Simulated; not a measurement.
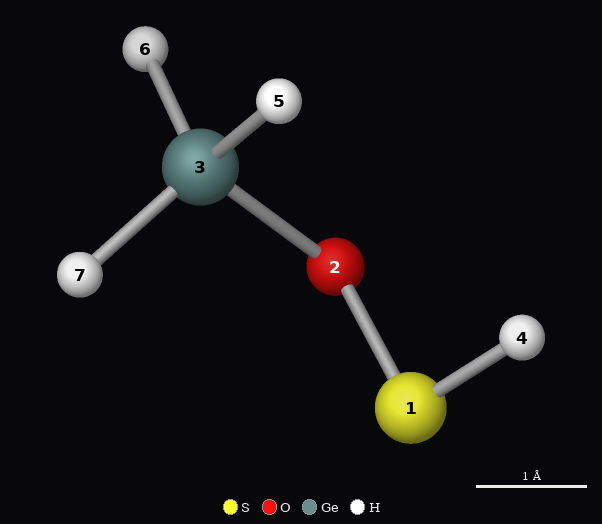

The view is orthographic, and the bar gives the scale. The computed structure is the end point of a PBE0-D4/def2-TZVP optimisation. No frequency run is at hand to confirm it as a minimum.

Give an XYZ file in the frame of the picture: x to the right, y up, z towards the viewer, origin at the mean of the atomic positions.

```xyz
7
GeH4OS
S    1.18  -1.63  -0.18
O    0.49  -0.34  -0.95
Ge  -0.74   0.57   0.01
H    2.19  -0.99   0.44
H   -0.03   1.17   1.23
H   -1.24   1.64  -0.96
H   -1.84  -0.42   0.43
```

Run time: the PBE0-D4/def2-TZVP relaxation behind this (7 atoms in its input) took 25 s of wall time on 2 threads of Arm Neoverse V2. The host was shared with other jobs. The program was a development build.
